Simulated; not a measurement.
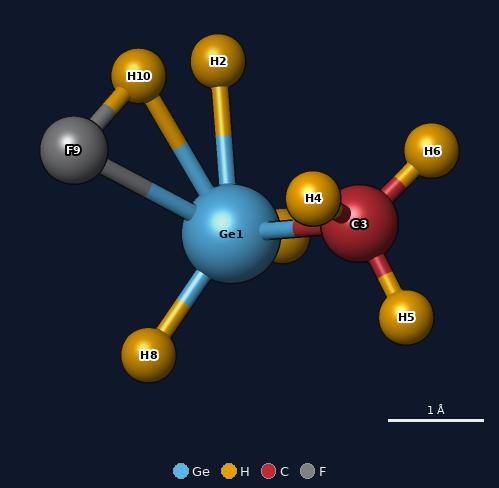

Fig. 1: The structure as given in the input (ball-and-stick view, seen at a tilt; atoms are numbered from 1 in the order of the input). Sticks mark near contacts. Bond lengths as drawn: C–Ge 1.92 Å, C–H 1.11 Å, F–Ge 2.05 Å, F–H 1.18 Å and Ge–H 1.55 to 1.95 Å.

Molecular dynamics of CH$_{7}$FGe (part 1 of 5)

System: CH$_{7}$FGe.
Method: RKS LDA/def2-SVP.

It belongs to a series of runs on one base structure; here: dynamics from the highest image of the converged band. Figures and captions count atoms from 1; the log counts them from 0 in places.

### Input file
```yaml
crystal:
  periodic: [false, false, false]
  atoms:
    - { symbol: Ge, position_ang: [-0.229629, 0.228129, -0.28443] }
    - { symbol: H, position_ang: [-0.198208, 0.794976, 1.466308] }
    - { symbol: C, position_ang: [1.655653, -0.135297, -0.413467] }
    - { symbol: H, position_ang: [1.85893, -1.117046, 0.060547] }
    - { symbol: H, position_ang: [1.949511, -0.18882, -1.482222] }
    - { symbol: H, position_ang: [2.250363, 0.647089, 0.098004] }
    - { symbol: H, position_ang: [-0.636707, 1.698414, -0.588818] }
    - { symbol: H, position_ang: [-1.055971, -0.647268, -1.264336] }
    - { symbol: F, position_ang: [-0.929762, -1.136683, 1.079779] }
    - { symbol: H, position_ang: [-0.57078, -0.143493, 1.597034] }
basis:
  gaussian: { orbitals: def2-SVP }
hamiltonian:
  xc: lda
md:
  timestep: 0.5
  n_steps: 200
  ensemble: nve
  temperature: 100.0
  initial_velocities: maxwell_boltzmann
  seed: 9972
```

Command:
```bash
dft run input.yaml --threads 2 --pin off --max-ram 3072MiB --backend cpu --events-out ev --progress --plain --runs-dir out
```

### Log
```
Engine: dft, x86_64-unknown-linux-gnu
Functional definition: SPW92
  exchange = slater_x
  correlation = pw_c
1063 factors; their error is unknown
mean field evaluation 1: about -60251.5741 eV, gradient 6.3e1 eV
mean field evaluation 2: about -60235.5645 eV, gradient 1.0e2 eV
mean field evaluation 4: about -60259.4812 eV, gradient 9.7e0 eV
mean field evaluation 8: about -60259.6079 eV, gradient 1.5e-1 eV
mean field evaluation 16: about -60259.6079 eV, gradient 2.5e-5 eV
mean field -60259.60794819 eV, -2214.4997466667 hartree, gradient 2.5e-5 eV, S^2 0.000000; 0 other end points of the search recorded, 0 dependent functions left out
the calculation of the forces begins
reference -60259.60798043 eV, -2214.4997478515 hartree; 27, 27 occupied and 68, 68 virtual orbitals, 1063 factors
md step     0: t =     0.00 fs  T =   100.0 K  F+E_penalty+E_count = -60259.60794819 eV  E_kin = 0.103408 eV  conserved = -60259.50454019 eV  (25 SCF iters)
these checks for a lower state are left out or cut short: starts, cluster_reference, orbital_swaps, neighbouring_geometries, increment
1063 factors; their error is unknown
mean field -60259.60410920 eV, -2214.4996055863 hartree, gradient 7.4e-6 eV, S^2 0.000000; 0 other end points of the search recorded, 0 dependent functions left out
the calculation of the forces begins
reference -60259.60414146 eV, -2214.4996067721 hartree; 27, 27 occupied and 68, 68 virtual orbitals, 1063 factors
md step     1: t =     0.50 fs  T =    96.3 K  F+E_penalty+E_count = -60259.60410920 eV  E_kin = 0.099617 eV  conserved = -60259.50449243 eV  (30 SCF iters)
[... from here on the SCF iterations and repeated set-up lines of each step are left out, up to the last step ...]
md step     2: t =     1.00 fs  T =    86.3 K  F+E_penalty+E_count = -60259.59354848 eV  E_kin = 0.089244 eV  conserved = -60259.50430427 eV  (30 SCF iters)
md step     3: t =     1.50 fs  T =    72.8 K  F+E_penalty+E_count = -60259.57928902 eV  E_kin = 0.075259 eV  conserved = -60259.50402978 eV  (30 SCF iters)
md step     4: t =     2.00 fs  T =    59.8 K  F+E_penalty+E_count = -60259.56564494 eV  E_kin = 0.061874 eV  conserved = -60259.50377049 eV  (30 SCF iters)
md step     5: t =     2.50 fs  T =    51.3 K  F+E_penalty+E_count = -60259.55665025 eV  E_kin = 0.053017 eV  conserved = -60259.50363320 eV  (30 SCF iters)
md step     6: t =     3.00 fs  T =    49.1 K  F+E_penalty+E_count = -60259.55443551 eV  E_kin = 0.050763 eV  conserved = -60259.50367264 eV  (30 SCF iters)
md step     7: t =     3.50 fs  T =    52.7 K  F+E_penalty+E_count = -60259.55840297 eV  E_kin = 0.054543 eV  conserved = -60259.50385950 eV  (30 SCF iters)
md step     8: t =     4.00 fs  T =    59.5 K  F+E_penalty+E_count = -60259.56566139 eV  E_kin = 0.061561 eV  conserved = -60259.50410054 eV  (30 SCF iters)
md step     9: t =     4.50 fs  T =    65.9 K  F+E_penalty+E_count = -60259.57243317 eV  E_kin = 0.068141 eV  conserved = -60259.50429252 eV  (30 SCF iters)
md step    10: t =     5.00 fs  T =    68.9 K  F+E_penalty+E_count = -60259.57564146 eV  E_kin = 0.071271 eV  conserved = -60259.50436998 eV  (30 SCF iters)
md step    11: t =     5.50 fs  T =    67.3 K  F+E_penalty+E_count = -60259.57395392 eV  E_kin = 0.069633 eV  conserved = -60259.50432141 eV  (30 SCF iters)
md step    12: t =     6.00 fs  T =    61.7 K  F+E_penalty+E_count = -60259.56800861 eV  E_kin = 0.063831 eV  conserved = -60259.50417805 eV  (30 SCF iters)
md step    13: t =     6.50 fs  T =    54.1 K  F+E_penalty+E_count = -60259.55996257 eV  E_kin = 0.055970 eV  conserved = -60259.50399243 eV  (30 SCF iters)
md step    14: t =     7.00 fs  T =    47.3 K  F+E_penalty+E_count = -60259.55268065 eV  E_kin = 0.048861 eV  conserved = -60259.50381970 eV  (30 SCF iters)
md step    15: t =     7.50 fs  T =    43.7 K  F+E_penalty+E_count = -60259.54886337 eV  E_kin = 0.045159 eV  conserved = -60259.50370431 eV  (30 SCF iters)
md step    16: t =     8.00 fs  T =    45.1 K  F+E_penalty+E_count = -60259.55032961 eV  E_kin = 0.046656 eV  conserved = -60259.50367312 eV  (27 SCF iters)
md step    17: t =     8.50 fs  T =    52.1 K  F+E_penalty+E_count = -60259.55758174 eV  E_kin = 0.053850 eV  conserved = -60259.50373159 eV  (30 SCF iters)
md step    18: t =     9.00 fs  T =    63.7 K  F+E_penalty+E_count = -60259.56971313 eV  E_kin = 0.065849 eV  conserved = -60259.50386405 eV  (29 SCF iters)
md step    19: t =     9.50 fs  T =    78.0 K  F+E_penalty+E_count = -60259.58465398 eV  E_kin = 0.080616 eV  conserved = -60259.50403803 eV  (30 SCF iters)
md step    20: t =    10.00 fs  T =    92.3 K  F+E_penalty+E_count = -60259.59969796 eV  E_kin = 0.095489 eV  conserved = -60259.50420909 eV  (29 SCF iters)
md step    21: t =    10.50 fs  T =   104.3 K  F+E_penalty+E_count = -60259.61222292 eV  E_kin = 0.107896 eV  conserved = -60259.50432712 eV  (29 SCF iters)
md step    22: t =    11.00 fs  T =   112.3 K  F+E_penalty+E_count = -60259.62048643 eV  E_kin = 0.116139 eV  conserved = -60259.50434714 eV  (30 SCF iters)
md step    23: t =    11.50 fs  T =   116.1 K  F+E_penalty+E_count = -60259.62431860 eV  E_kin = 0.120073 eV  conserved = -60259.50424540 eV  (29 SCF iters)
md step    24: t =    12.00 fs  T =   117.4 K  F+E_penalty+E_count = -60259.62545830 eV  E_kin = 0.121420 eV  conserved = -60259.50403784 eV  (29 SCF iters)
md step    25: t =    12.50 fs  T =   119.4 K  F+E_penalty+E_count = -60259.62726025 eV  E_kin = 0.123471 eV  conserved = -60259.50378923 eV  (29 SCF iters)
md step    26: t =    13.00 fs  T =   125.8 K  F+E_penalty+E_count = -60259.63366319 eV  E_kin = 0.130067 eV  conserved = -60259.50359665 eV  (28 SCF iters)
md step    27: t =    13.50 fs  T =   139.4 K  F+E_penalty+E_count = -60259.64769331 eV  E_kin = 0.144148 eV  conserved = -60259.50354548 eV  (28 SCF iters)
md step    28: t =    14.00 fs  T =   161.0 K  F+E_penalty+E_count = -60259.67017263 eV  E_kin = 0.166512 eV  conserved = -60259.50366076 eV  (28 SCF iters)
md step    29: t =    14.50 fs  T =   189.0 K  F+E_penalty+E_count = -60259.69934429 eV  E_kin = 0.195453 eV  conserved = -60259.50389097 eV  (28 SCF iters)
md step    30: t =    15.00 fs  T =   220.0 K  F+E_penalty+E_count = -60259.73165122 eV  E_kin = 0.227514 eV  conserved = -60259.50413710 eV  (28 SCF iters)
md step    31: t =    15.50 fs  T =   250.4 K  F+E_penalty+E_count = -60259.76324009 eV  E_kin = 0.258934 eV  conserved = -60259.50430579 eV  (28 SCF iters)
md step    32: t =    16.00 fs  T =   277.6 K  F+E_penalty+E_count = -60259.79141463 eV  E_kin = 0.287068 eV  conserved = -60259.50434685 eV  (28 SCF iters)
md step    33: t =    16.50 fs  T =   300.9 K  F+E_penalty+E_count = -60259.81544503 eV  E_kin = 0.311182 eV  conserved = -60259.50426285 eV  (28 SCF iters)
md step    34: t =    17.00 fs  T =   321.5 K  F+E_penalty+E_count = -60259.83657002 eV  E_kin = 0.332475 eV  conserved = -60259.50409509 eV  (28 SCF iters)
md step    35: t =    17.50 fs  T =   341.8 K  F+E_penalty+E_count = -60259.85738590 eV  E_kin = 0.353485 eV  conserved = -60259.50390089 eV  (26 SCF iters)
md step    36: t =    18.00 fs  T =   364.8 K  F+E_penalty+E_count = -60259.88095527 eV  E_kin = 0.377220 eV  conserved = -60259.50373504 eV  (28 SCF iters)
md step    37: t =    18.50 fs  T =   392.9 K  F+E_penalty+E_count = -60259.90993524 eV  E_kin = 0.406298 eV  conserved = -60259.50363752 eV  (28 SCF iters)
md step    38: t =    19.00 fs  T =   427.7 K  F+E_penalty+E_count = -60259.94592973 eV  E_kin = 0.442302 eV  conserved = -60259.50362785 eV  (29 SCF iters)
md step    39: t =    19.50 fs  T =   469.5 K  F+E_penalty+E_count = -60259.98916397 eV  E_kin = 0.485459 eV  conserved = -60259.50370515 eV  (28 SCF iters)
md step    40: t =    20.00 fs  T =   517.0 K  F+E_penalty+E_count = -60260.03848839 eV  E_kin = 0.534637 eV  conserved = -60259.50385163 eV  (28 SCF iters)
md step    41: t =    20.50 fs  T =   568.3 K  F+E_penalty+E_count = -60260.09165967 eV  E_kin = 0.587623 eV  conserved = -60259.50403707 eV  (28 SCF iters)
md step    42: t =    21.00 fs  T =   620.5 K  F+E_penalty+E_count = -60260.14582850 eV  E_kin = 0.641606 eV  conserved = -60259.50422292 eV  (28 SCF iters)
md step    43: t =    21.50 fs  T =   670.9 K  F+E_penalty+E_count = -60260.19816575 eV  E_kin = 0.693800 eV  conserved = -60259.50436573 eV  (28 SCF iters)
md step    44: t =    22.00 fs  T =   717.7 K  F+E_penalty+E_count = -60260.24655368 eV  E_kin = 0.742129 eV  conserved = -60259.50442503 eV  (28 SCF iters)
md step    45: t =    22.50 fs  T =   759.9 K  F+E_penalty+E_count = -60260.29021099 eV  E_kin = 0.785834 eV  conserved = -60259.50437683 eV  (28 SCF iters)
md step    46: t =    23.00 fs  T =   798.6 K  F+E_penalty+E_count = -60260.33003315 eV  E_kin = 0.825802 eV  conserved = -60259.50423138 eV  (28 SCF iters)
md step    47: t =    23.50 fs  T =   835.9 K  F+E_penalty+E_count = -60260.36838785 eV  E_kin = 0.864344 eV  conserved = -60259.50404413 eV  (28 SCF iters)
md step    48: t =    24.00 fs  T =   874.5 K  F+E_penalty+E_count = -60260.40823538 eV  E_kin = 0.904334 eV  conserved = -60259.50390130 eV  (28 SCF iters)
md step    49: t =    24.50 fs  T =   916.7 K  F+E_penalty+E_count = -60260.45180338 eV  E_kin = 0.947923 eV  conserved = -60259.50388074 eV  (27 SCF iters)
md step    50: t =    25.00 fs  T =   962.6 K  F+E_penalty+E_count = -60260.49941935 eV  E_kin = 0.995414 eV  conserved = -60259.50400555 eV  (27 SCF iters)
md step    51: t =    25.50 fs  T =  1010.5 K  F+E_penalty+E_count = -60260.54917086 eV  E_kin = 1.044943 eV  conserved = -60259.50422811 eV  (27 SCF iters)
md step    52: t =    26.00 fs  T =  1057.1 K  F+E_penalty+E_count = -60260.59762874 eV  E_kin = 1.093171 eV  conserved = -60259.50445744 eV  (27 SCF iters)
md step    53: t =    26.50 fs  T =  1099.2 K  F+E_penalty+E_count = -60260.64123579 eV  E_kin = 1.136629 eV  conserved = -60259.50460665 eV  (27 SCF iters)
md step    54: t =    27.00 fs  T =  1134.3 K  F+E_penalty+E_count = -60260.67763428 eV  E_kin = 1.173000 eV  conserved = -60259.50463414 eV  (25 SCF iters)
md step    55: t =    27.50 fs  T =  1162.2 K  F+E_penalty+E_count = -60260.70634062 eV  E_kin = 1.201790 eV  conserved = -60259.50455017 eV  (27 SCF iters)
md step    56: t =    28.00 fs  T =  1183.9 K  F+E_penalty+E_count = -60260.72862249 eV  E_kin = 1.224220 eV  conserved = -60259.50440208 eV  (27 SCF iters)
md step    57: t =    28.50 fs  T =  1201.6 K  F+E_penalty+E_count = -60260.74678844 eV  E_kin = 1.242539 eV  conserved = -60259.50424981 eV  (27 SCF iters)
md step    58: t =    29.00 fs  T =  1217.6 K  F+E_penalty+E_count = -60260.76325814 eV  E_kin = 1.259113 eV  conserved = -60259.50414524 eV  (27 SCF iters)
md step    59: t =    29.50 fs  T =  1233.6 K  F+E_penalty+E_count = -60260.77974354 eV  E_kin = 1.275625 eV  conserved = -60259.50411887 eV  (27 SCF iters)
md step    60: t =    30.00 fs  T =  1250.0 K  F+E_penalty+E_count = -60260.79674768 eV  E_kin = 1.292570 eV  conserved = -60259.50417782 eV  (27 SCF iters)
md step    61: t =    30.50 fs  T =  1266.0 K  F+E_penalty+E_count = -60260.81343482 eV  E_kin = 1.309125 eV  conserved = -60259.50430950 eV  (27 SCF iters)
md step    62: t =    31.00 fs  T =  1279.7 K  F+E_penalty+E_count = -60260.82782204 eV  E_kin = 1.323334 eV  conserved = -60259.50448787 eV  (27 SCF iters)
md step    63: t =    31.50 fs  T =  1288.6 K  F+E_penalty+E_count = -60260.83719860 eV  E_kin = 1.332521 eV  conserved = -60259.50467793 eV  (27 SCF iters)
md step    64: t =    32.00 fs  T =  1289.9 K  F+E_penalty+E_count = -60260.83869471 eV  E_kin = 1.333856 eV  conserved = -60259.50483892 eV  (27 SCF iters)
md step    65: t =    32.50 fs  T =  1281.3 K  F+E_penalty+E_count = -60260.82994161 eV  E_kin = 1.325013 eV  conserved = -60259.50492856 eV  (27 SCF iters)
md step    66: t =    33.00 fs  T =  1261.8 K  F+E_penalty+E_count = -60260.80974374 eV  E_kin = 1.304832 eV  conserved = -60259.50491152 eV  (27 SCF iters)
md step    67: t =    33.50 fs  T =  1231.9 K  F+E_penalty+E_count = -60260.77860874 eV  E_kin = 1.273833 eV  conserved = -60259.50477622 eV  (27 SCF iters)
md step    68: t =    34.00 fs  T =  1193.7 K  F+E_penalty+E_count = -60260.73888390 eV  E_kin = 1.234332 eV  conserved = -60259.50455170 eV  (27 SCF iters)
md step    69: t =    34.50 fs  T =  1150.7 K  F+E_penalty+E_count = -60260.69426183 eV  E_kin = 1.189952 eV  conserved = -60259.50430991 eV  (27 SCF iters)
md step    70: t =    35.00 fs  T =  1106.8 K  F+E_penalty+E_count = -60260.64864605 eV  E_kin = 1.144505 eV  conserved = -60259.50414109 eV  (27 SCF iters)
md step    71: t =    35.50 fs  T =  1064.4 K  F+E_penalty+E_count = -60260.60477307 eV  E_kin = 1.100667 eV  conserved = -60259.50410635 eV  (27 SCF iters)
md step    72: t =    36.00 fs  T =  1024.2 K  F+E_penalty+E_count = -60260.56329320 eV  E_kin = 1.059094 eV  conserved = -60259.50419948 eV  (27 SCF iters)
md step    73: t =    36.50 fs  T =   985.0 K  F+E_penalty+E_count = -60260.52286992 eV  E_kin = 1.018521 eV  conserved = -60259.50434847 eV  (25 SCF iters)
md step    74: t =    37.00 fs  T =   944.6 K  F+E_penalty+E_count = -60260.48127236 eV  E_kin = 0.976816 eV  conserved = -60259.50445677 eV  (27 SCF iters)
md step    75: t =    37.50 fs  T =   901.7 K  F+E_penalty+E_count = -60260.43684460 eV  E_kin = 0.932390 eV  conserved = -60259.50445495 eV  (28 SCF iters)
md step    76: t =    38.00 fs  T =   856.1 K  F+E_penalty+E_count = -60260.38958303 eV  E_kin = 0.885254 eV  conserved = -60259.50432942 eV  (28 SCF iters)
md step    77: t =    38.50 fs  T =   809.7 K  F+E_penalty+E_count = -60260.34138210 eV  E_kin = 0.837265 eV  conserved = -60259.50411697 eV  (28 SCF iters)
md step    78: t =    39.00 fs  T =   765.5 K  F+E_penalty+E_count = -60260.29549811 eV  E_kin = 0.791618 eV  conserved = -60259.50388043 eV  (28 SCF iters)
md step    79: t =    39.50 fs  T =   727.1 K  F+E_penalty+E_count = -60260.25559856 eV  E_kin = 0.751919 eV  conserved = -60259.50367939 eV  (28 SCF iters)
md step    80: t =    40.00 fs  T =   697.5 K  F+E_penalty+E_count = -60260.22483389 eV  E_kin = 0.721282 eV  conserved = -60259.50355171 eV  (28 SCF iters)
md step    81: t =    40.50 fs  T =   678.6 K  F+E_penalty+E_count = -60260.20522756 eV  E_kin = 0.701719 eV  conserved = -60259.50350845 eV  (28 SCF iters)
md step    82: t =    41.00 fs  T =   671.1 K  F+E_penalty+E_count = -60260.19747277 eV  E_kin = 0.693931 eV  conserved = -60259.50354179 eV  (28 SCF iters)
md step    83: t =    41.50 fs  T =   674.4 K  F+E_penalty+E_count = -60260.20104334 eV  E_kin = 0.697410 eV  conserved = -60259.50363352 eV  (28 SCF iters)
md step    84: t =    42.00 fs  T =   687.3 K  F+E_penalty+E_count = -60260.21447373 eV  E_kin = 0.710710 eV  conserved = -60259.50376331 eV  (28 SCF iters)
md step    85: t =    42.50 fs  T =   707.7 K  F+E_penalty+E_count = -60260.23569371 eV  E_kin = 0.731785 eV  conserved = -60259.50390889 eV  (28 SCF iters)
md step    86: t =    43.00 fs  T =   733.4 K  F+E_penalty+E_count = -60260.26239639 eV  E_kin = 0.758351 eV  conserved = -60259.50404493 eV  (28 SCF iters)
md step    87: t =    43.50 fs  T =   762.3 K  F+E_penalty+E_count = -60260.29245682 eV  E_kin = 0.788315 eV  conserved = -60259.50414218 eV  (28 SCF iters)
md step    88: t =    44.00 fs  T =   793.2 K  F+E_penalty+E_count = -60260.32438949 eV  E_kin = 0.820214 eV  conserved = -60259.50417518 eV  (28 SCF iters)
md step    89: t =    44.50 fs  T =   825.5 K  F+E_penalty+E_count = -60260.35772028 eV  E_kin = 0.853583 eV  conserved = -60259.50413743 eV  (28 SCF iters)
md step    90: t =    45.00 fs  T =   859.7 K  F+E_penalty+E_count = -60260.39304767 eV  E_kin = 0.888992 eV  conserved = -60259.50405593 eV  (28 SCF iters)
md step    91: t =    45.50 fs  T =   897.0 K  F+E_penalty+E_count = -60260.43159179 eV  E_kin = 0.927601 eV  conserved = -60259.50399090 eV  (25 SCF iters)
md step    92: t =    46.00 fs  T =   938.3 K  F+E_penalty+E_count = -60260.47426210 eV  E_kin = 0.970252 eV  conserved = -60259.50401024 eV  (28 SCF iters)
md step    93: t =    46.50 fs  T =   983.0 K  F+E_penalty+E_count = -60260.52063317 eV  E_kin = 1.016484 eV  conserved = -60259.50414961 eV  (28 SCF iters)
md step    94: t =    47.00 fs  T =  1029.0 K  F+E_penalty+E_count = -60260.56842172 eV  E_kin = 1.064036 eV  conserved = -60259.50438546 eV  (28 SCF iters)
md step    95: t =    47.50 fs  T =  1072.7 K  F+E_penalty+E_count = -60260.61386086 eV  E_kin = 1.109219 eV  conserved = -60259.50464149 eV  (28 SCF iters)
md step    96: t =    48.00 fs  T =  1110.2 K  F+E_penalty+E_count = -60260.65285673 eV  E_kin = 1.148027 eV  conserved = -60259.50482971 eV  (28 SCF iters)
md step    97: t =    48.50 fs  T =  1138.6 K  F+E_penalty+E_count = -60260.68234240 eV  E_kin = 1.177451 eV  conserved = -60259.50489132 eV  (28 SCF iters)
md step    98: t =    49.00 fs  T =  1156.9 K  F+E_penalty+E_count = -60260.70119108 eV  E_kin = 1.196371 eV  conserved = -60259.50481975 eV  (28 SCF iters)
md step    99: t =    49.50 fs  T =  1165.9 K  F+E_penalty+E_count = -60260.71034050 eV  E_kin = 1.205685 eV  conserved = -60259.50465553 eV  (28 SCF iters)
md step   100: t =    50.00 fs  T =  1167.9 K  F+E_penalty+E_count = -60260.71219398 eV  E_kin = 1.207732 eV  conserved = -60259.50446170 eV  (28 SCF iters)
md step   101: t =    50.50 fs  T =  1165.6 K  F+E_penalty+E_count = -60260.70965236 eV  E_kin = 1.205355 eV  conserved = -60259.50429725 eV  (28 SCF iters)
md step   102: t =    51.00 fs  T =  1161.4 K  F+E_penalty+E_count = -60260.70519387 eV  E_kin = 1.200997 eV  conserved = -60259.50419727 eV  (28 SCF iters)
md step   103: t =    51.50 fs  T =  1156.7 K  F+E_penalty+E_count = -60260.70030599 eV  E_kin = 1.196136 eV  conserved = -60259.50416950 eV  (28 SCF iters)
md step   104: t =    52.00 fs  T =  1151.9 K  F+E_penalty+E_count = -60260.69535022 eV  E_kin = 1.191150 eV  conserved = -60259.50419982 eV  (28 SCF iters)
md step   105: t =    52.50 fs  T =  1146.4 K  F+E_penalty+E_count = -60260.68976274 eV  E_kin = 1.185497 eV  conserved = -60259.50426568 eV  (28 SCF iters)
md step   106: t =    53.00 fs  T =  1139.2 K  F+E_penalty+E_count = -60260.68240774 eV  E_kin = 1.178063 eV  conserved = -60259.50434444 eV  (28 SCF iters)
md step   107: t =    53.50 fs  T =  1129.1 K  F+E_penalty+E_count = -60260.67195118 eV  E_kin = 1.167536 eV  conserved = -60259.50441484 eV  (27 SCF iters)
md step   108: t =    54.00 fs  T =  1114.8 K  F+E_penalty+E_count = -60260.65721545 eV  E_kin = 1.152759 eV  conserved = -60259.50445634 eV  (28 SCF iters)
md step   109: t =    54.50 fs  T =  1095.7 K  F+E_penalty+E_count = -60260.63752530 eV  E_kin = 1.133078 eV  conserved = -60259.50444727 eV  (25 SCF iters)
md step   110: t =    55.00 fs  T =  1072.1 K  F+E_penalty+E_count = -60260.61303832 eV  E_kin = 1.108665 eV  conserved = -60259.50437290 eV  (28 SCF iters)
md step   111: t =    55.50 fs  T =  1045.1 K  F+E_penalty+E_count = -60260.58494675 eV  E_kin = 1.080709 eV  conserved = -60259.50423810 eV  (28 SCF iters)
md step   112: t =    56.00 fs  T =  1016.6 K  F+E_penalty+E_count = -60260.55536518 eV  E_kin = 1.051288 eV  conserved = -60259.50407708 eV  (28 SCF iters)
```

Cost: a run of the LDA/def2-SVP dynamics calculation behind this (10 atoms in its input) took 1.9 min on 2 threads of Intel Xeon 6975P-C (Granite Rapids), with a peak memory of 0.15 GiB. The host was shared with other jobs. The program was a development build.
